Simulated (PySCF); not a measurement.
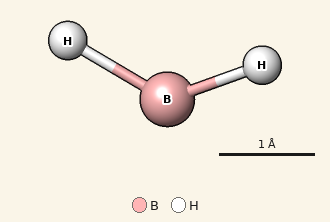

**Figure 1.** The starting structure (ball-and-stick view, seen at a tilt). Bond lengths as drawn: B–H 1.18 to 1.22 Å.

## Geometry relaxation of BH2

The run: geometry relaxation of BH2, multiplicity 2. Method and program: PBE0/def2-TZVP, UKS, dispersion D4 (PySCF 2.14.0).

**The program's output**
```
[file] SyntaxWarning: invalid escape sequence '\W'
  S = {(paw_set(r)[0], bool(re.search(r"spin_orbit\W+true|paw_fr", str((r.get("files") or {}).get("input") or "")) or re.search("(?i)spin.orbit\W+(value\W+)?(true|yes)|value\W+spin-orbit", json.dumps(r.get("inputs"), default=str)))) for r in records}

#|     Arguments passed to driver run_optimizer():      |#
customengine              <pyscf.geomopt.geometric_solver.PySCFEngine object>
maxiter                   80
----------------------------------------------------------
Custom engine selected.
Bonds will be generated from interatomic distances less than 1.20 times sum of covalent radii
9 internal coordinates being used (instead of 9 Cartesians)
Internal coordinate system (atoms numbered from 1):
Distance 1-2
Distance 1-3
Angle 2-1-3
Translation-X 1-3
Translation-Y 1-3
Translation-Z 1-3
Rotation-A 1-3
Rotation-B 1-3
Rotation-C 1-3
<class 'geometric.internal.Distance'> : 2
<class 'geometric.internal.Angle'> : 1
<class 'geometric.internal.TranslationX'> : 1
<class 'geometric.internal.TranslationY'> : 1
<class 'geometric.internal.TranslationZ'> : 1
<class 'geometric.internal.RotationA'> : 1
<class 'geometric.internal.RotationB'> : 1
<class 'geometric.internal.RotationC'> : 1
> ===== Optimization Info: ====
> Job type: Energy minimization
> Maximum number of optimization cycles: 80
> Initial / maximum trust radius (Angstrom): 0.100 / 0.300
> Convergence Criteria:
> Will converge when all 5 criteria are reached:
>  |Delta-E| < 1.00e-06
>  RMS-Grad  < 3.00e-04
>  Max-Grad  < 4.50e-04
>  RMS-Disp  < 1.20e-03
>  Max-Disp  < 1.80e-03
> === End Optimization Info ===

Geometry optimization cycle 1
Cartesian coordinates (Angstrom)
 Atom        New coordinates             dX        dY        dZ
   B  -0.023427   0.006546  -0.043018    0.000000  0.000000  0.000000
   H  -1.017482  -0.651706   0.196514    0.000000  0.000000  0.000000
   H   0.036282   0.887376  -0.819397   -0.000000  0.000000  0.000000

WARN: Mole.unit (angstrom) is changed to Bohr

WARN: HOMO -0.153444614619225 >= LUMO -0.153444614619225

converged SCF energy = -25.8942305453416  <S^2> = 0.75178788  2S+1 = 2.0017871
--------------- DFUKS_Scanner gradients ---------------
         x                y                z
0 B     0.0127166985     0.0108798587    -0.0052915025
1 H    -0.0096627047    -0.0040997211     0.0002462093
2 H    -0.0030539321    -0.0067799824     0.0050451361
----------------------------------------------
cycle 1: E = -25.8942305453  dE = -25.8942  norm(grad) = 0.0223399
Step    0 : Gradient = 1.290e-02/1.755e-02 (rms/max) Energy = -25.8942305453
Hessian Eigenvalues: 5.00000e-02 5.00000e-02 5.00000e-02 ... 1.60000e-01 2.35288e-01 2.65303e-01

Geometry optimization cycle 2
Cartesian coordinates (Angstrom)
 Atom        New coordinates             dX        dY        dZ
   B  -0.042033  -0.000217  -0.043568   -0.018606 -0.006763 -0.000550
   H  -1.009069  -0.654585   0.202142    0.008413 -0.002879  0.005628
   H   0.046473   0.897013  -0.824469    0.010191  0.009637 -0.005072
converged SCF energy = -25.8947637325992  <S^2> = 0.75184693  2S+1 = 2.0018461
--------------- DFUKS_Scanner gradients ---------------
         x                y                z
0 B     0.0022607646    -0.0004626632     0.0012302356
1 H    -0.0010691299     0.0003889698    -0.0007359560
2 H    -0.0011916187     0.0000738237    -0.0004944514
----------------------------------------------
cycle 2: E = -25.8947637326  dE = -0.000533187  norm(grad) = 0.00321628
Step    1 : Displace = 1.555e-02/1.980e-02 (rms/max) Trust = 1.000e-01 (=) Grad = 1.857e-03/2.615e-03 (rms/max) E (change) = -25.8947637326 (-5.332e-04) Quality = 1.131
Hessian Eigenvalues: 5.00000e-02 5.00000e-02 5.00000e-02 ... 1.25155e-01 2.40108e-01 2.90341e-01

Geometry optimization cycle 3
Cartesian coordinates (Angstrom)
 Atom        New coordinates             dX        dY        dZ
   B  -0.049368   0.001004  -0.047305   -0.007335  0.001220 -0.003736
   H  -1.007645  -0.658708   0.206388    0.001424 -0.004123  0.004246
   H   0.052383   0.899910  -0.824972    0.005910  0.002897 -0.000503
converged SCF energy = -25.894806386236  <S^2> = 0.75188674  2S+1 = 2.0018859
--------------- DFUKS_Scanner gradients ---------------
         x                y                z
0 B     0.0002999740    -0.0008982197     0.0009212030
1 H     0.0000719339     0.0004462988    -0.0003784665
2 H    -0.0003718888     0.0004520677    -0.0005429219
----------------------------------------------
cycle 3: E = -25.8948063862  dE = -4.26536e-05  norm(grad) = 0.0016524
Step    2 : Displace = 7.068e-03/8.320e-03 (rms/max) Trust = 1.414e-01 (+) Grad = 9.540e-04/1.321e-03 (rms/max) E (change) = -25.8948063862 (-4.265e-05) Quality = 1.307
Hessian Eigenvalues: 5.00000e-02 5.00000e-02 5.00000e-02 ... 8.37516e-02 2.43601e-01 2.95034e-01

Geometry optimization cycle 4
Cartesian coordinates (Angstrom)
 Atom        New coordinates             dX        dY        dZ
   B  -0.052746   0.002433  -0.049811   -0.003378  0.001429 -0.002506
   H  -1.007407  -0.661262   0.208788    0.000238 -0.002554  0.002400
   H   0.055522   0.901028  -0.824857    0.003139  0.001117  0.000115
converged SCF energy = -25.894813817325  <S^2> = 0.75190972  2S+1 = 2.0019088
--------------- DFUKS_Scanner gradients ---------------
         x                y                z
0 B    -0.0000388724    -0.0001676981     0.0001379635
1 H     0.0000428576     0.0000471291    -0.0000273573
2 H    -0.0000039606     0.0001207283    -0.0001107981
----------------------------------------------
cycle 4: E = -25.8948138173  dE = -7.43109e-06  norm(grad) = 0.000283445
Step    3 : Displace = 3.794e-03/4.447e-03 (rms/max) Trust = 2.000e-01 (+) Grad = 1.636e-04/2.206e-04 (rms/max) E (change) = -25.8948138173 (-7.431e-06) Quality = 1.069
Hessian Eigenvalues: 5.00000e-02 5.00000e-02 5.00000e-02 ... 8.17090e-02 2.43895e-01 2.80626e-01

Geometry optimization cycle 5
Cartesian coordinates (Angstrom)
 Atom        New coordinates             dX        dY        dZ
   B  -0.052888   0.002599  -0.050011   -0.000142  0.000166 -0.000200
   H  -1.007402  -0.661381   0.208898    0.000004 -0.000119  0.000110
   H   0.055659   0.900975  -0.824760    0.000137 -0.000052  0.000097
converged SCF energy = -25.8948138929469  <S^2> = 0.75191093  2S+1 = 2.00191
--------------- DFUKS_Scanner gradients ---------------
         x                y                z
0 B    -0.0000082610    -0.0000126631     0.0000085225
1 H     0.0000058763     0.0000027484    -0.0000004274
2 H     0.0000024097     0.0000100752    -0.0000082878
----------------------------------------------
cycle 5: E = -25.8948138929  dE = -7.56219e-08  norm(grad) = 2.27926e-05
```

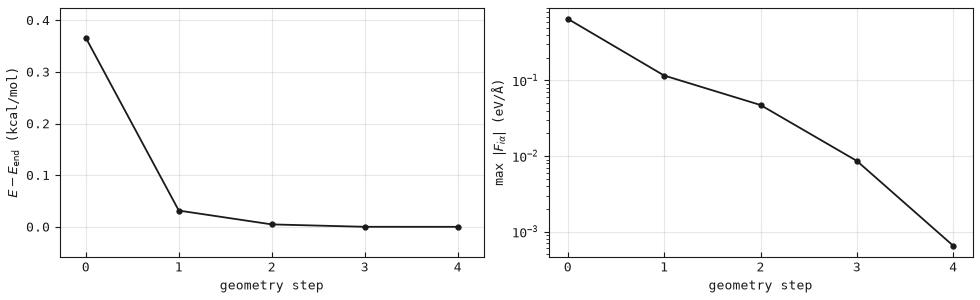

**Figure 2.** Progress of the relaxation, step by step (steps are counted from 0).

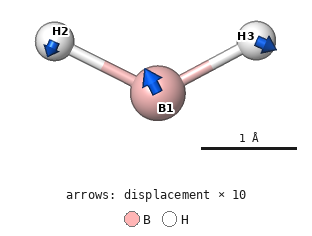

**Figure 3.** The starting structure with the displacements as blue arrows, magnified 10 times (ball-and-stick view, seen on its broad side). The two geometries are laid on each other by the best rigid fit. B1 moves most after the best rigid fit: 0.031 Å. Largest moves by element: B 0.031 Å, H 0.024 Å. Among the contacts that change: B1–H2 1.216 → 1.191 Å, B1–H3 1.176 → 1.191 Å. Among the angles that change: H2–B1–H3 125.2° → 129.4°. Over 4 geometry steps the energy falls by 0.37 kcal/mol. The largest force component goes from 0.65 to 0.00065 eV/Å. (Atoms are counted from 1 in the order of the input.)

```
Step    4 : Displace = 2.196e-04/2.999e-04 (rms/max) Trust = 2.828e-01 (+) Grad = 1.316e-05/1.736e-05 (rms/max) E (change) = -25.8948138929 (-7.562e-08) Quality = 1.055
Hessian Eigenvalues: 5.00000e-02 5.00000e-02 5.00000e-02 ... 8.17090e-02 2.43895e-01 2.80626e-01
Converged! =D

converged: True
B          -0.05288794        0.00259884       -0.05001117
H          -1.00740223       -0.66138083        0.20889803
H           0.05565867        0.90097521       -0.82476047

WARN: HOMO -0.149028317804337 >= LUMO -0.149028317804332

converged SCF energy = -25.8948138929472  <S^2> = 0.75191091  2S+1 = 2.00191
Final energy -25.894813892947155
```

**Trajectory as extended XYZ (Å, eV, eV/Å), 5 frames, from step=0 to step=4**
```
3
Properties=species:S:1:pos:R:3:forces:R:3 step=0 energy=-704.61791
B    -0.0234    0.0065   -0.0430   -0.6539  -0.5595   0.2721
H    -1.0175   -0.6517    0.1965    0.4969   0.2108  -0.0127
H     0.0363    0.8874   -0.8194    0.1570   0.3486  -0.2594
3
Properties=species:S:1:pos:R:3:forces:R:3 step=1 energy=-704.63242
B    -0.0420   -0.0002   -0.0436   -0.1163   0.0238  -0.0633
H    -1.0091   -0.6546    0.2021    0.0550  -0.0200   0.0378
H     0.0465    0.8970   -0.8245    0.0613  -0.0038   0.0254
3
Properties=species:S:1:pos:R:3:forces:R:3 step=2 energy=-704.63358
B    -0.0494    0.0010   -0.0473   -0.0154   0.0462  -0.0474
H    -1.0076   -0.6587    0.2064   -0.0037  -0.0230   0.0195
H     0.0524    0.8999   -0.8250    0.0191  -0.0232   0.0279
3
Properties=species:S:1:pos:R:3:forces:R:3 step=3 energy=-704.63378
B    -0.0527    0.0024   -0.0498    0.0020   0.0086  -0.0071
H    -1.0074   -0.6613    0.2088   -0.0022  -0.0024   0.0014
H     0.0555    0.9010   -0.8249    0.0002  -0.0062   0.0057
3
Properties=species:S:1:pos:R:3:forces:R:3 step=4 energy=-704.63378
B    -0.0529    0.0026   -0.0500    0.0004   0.0007  -0.0004
H    -1.0074   -0.6614    0.2089   -0.0003  -0.0001   0.0000
H     0.0557    0.9010   -0.8248   -0.0001  -0.0005   0.0004
```

This output came from the following input.

**Input (job.py)**
```python
from pyscf import gto, dft
from pyscf.geomopt.geometric_solver import kernel as optimise

mol = gto.M(
    atom=[
    ('B', (-0.023427, 0.006546, -0.043018)),
    ('H', (-1.017482, -0.651706, 0.196514)),
    ('H', (0.036282, 0.887376, -0.819397)),
],
    charge=0,
    max_memory=1860,
    spin=1,
    verbose=3,
    basis='def2-tzvp',
)

calc0 = dft.UKS(mol)
calc0.xc = 'pbe0'
calc0 = calc0.density_fit(auxbasis='def2-universal-jkfit')
calc0.grids.level = 4
calc0.conv_tol = 1e-09
calc0.max_cycle = 100
calc0.disp = 'd4'
converged, mol_eq = optimise(calc0, maxsteps=80)
print('converged:', converged)
print(mol_eq.tostring())

calc0.reset(mol_eq)
mol = mol_eq
calc0.kernel()
e_tot = calc0.e_tot
print('Final energy', e_tot)
```

Command:
```bash
OMP_NUM_THREADS=1 python job.py
```

**Key numbers**

```json
{"quantity": "outcome", "value": "converged"}
{"quantity": "total energy", "value": "−25.894814 hartree"}
{"quantity": "dispersion energy", "value": "−0.000339 hartree"}
{"quantity": "basis functions", "value": "43"}
{"quantity": "⟨S²⟩", "value": "0.752"}
{"quantity": "dipole moment", "value": "0.50 D"}
{"quantity": "hardware", "value": "1 thread of Arm Neoverse N1, 24 GiB of memory available, shared host"}
{"quantity": "wall time", "value": "18 s"}
{"quantity": "peak memory", "value": "0.44 GiB"}
```
